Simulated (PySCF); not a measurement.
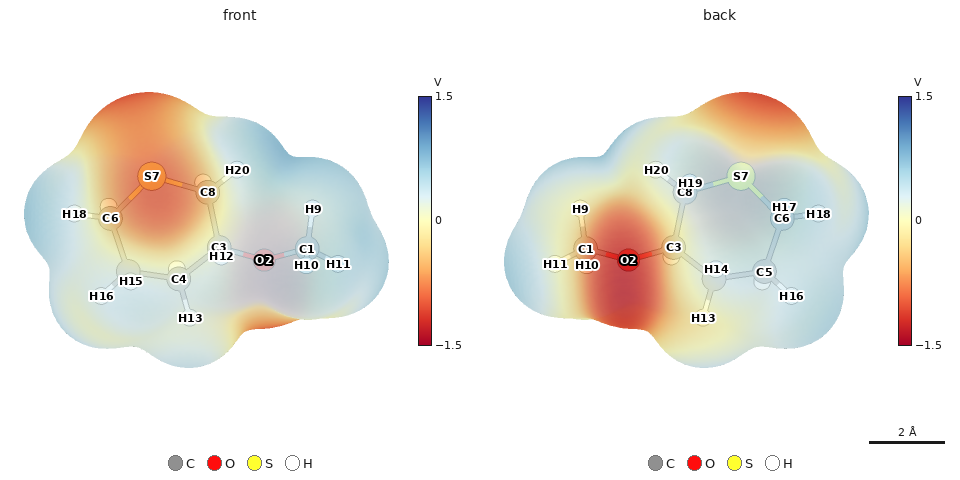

Figure 1: C6H12OS. The electrostatic potential painted on the density surface at 0.001 e/bohr³, seen from the front and from behind; red is negative and blue positive.

Geometry: GFN2-xTB.

The calculation used PBE0/pcSseg-1, SCF density, gas phase, non-relativistic (PySCF 2.14.0).

Input file:

```
{"job": {"xc": "PBE0", "basis": "pcSseg-1", "kind": "nmr", "pop": true}, "charge": 0, "multiplicity": 1}
C     -2.947422    -0.089684    -0.266010
O     -1.714328    -0.186555    -0.931820
C     -0.579846     0.128776    -0.146534
C      0.551620     0.471444    -1.118723
C      1.818079     0.926459    -0.398357
C      2.380127    -0.161853     0.500727
S      1.207539    -0.581511     1.826588
C     -0.184274    -1.039039     0.758930
H     -3.054811    -0.843546     0.521700
H     -3.081110     0.904995     0.176768
H     -3.712623    -0.254575    -1.022090
H     -0.797601     1.005533     0.486601
H      0.198690     1.258696    -1.786209
H      0.758895    -0.410903    -1.727680
H      1.599307     1.810497     0.204906
H      2.574505     1.200398    -1.137998
H      2.588360    -1.074022    -0.060606
H      3.288461     0.166608     1.003311
H      0.097819    -1.908188     0.162398
H     -0.996537    -1.312851     1.430723
```

Command:

```sh
OMP_NUM_THREADS=1 python ens_run.py task.json out
```

Question: Where is the surface potential most negative and most positive?

Answer: The most negative region (about −1.3 V, or −30 kcal/mol for a unit charge) lies over O2, the most positive (about +0.7 V, or +16 kcal/mol for a unit charge) over H9 and H20. O2 is a likely acceptor of a hydrogen bond.

Question: What dipole moment does the calculation give?

Answer: Its dipole moment is 0.86 D.

Cost: the PBE0/pcSseg-1 NMR shielding run behind this (20 atoms in its input) took 43 s on one thread of Intel Xeon 6975P-C, with a peak memory of 0.94 GiB. The host was shared with other jobs, which can slow a run.
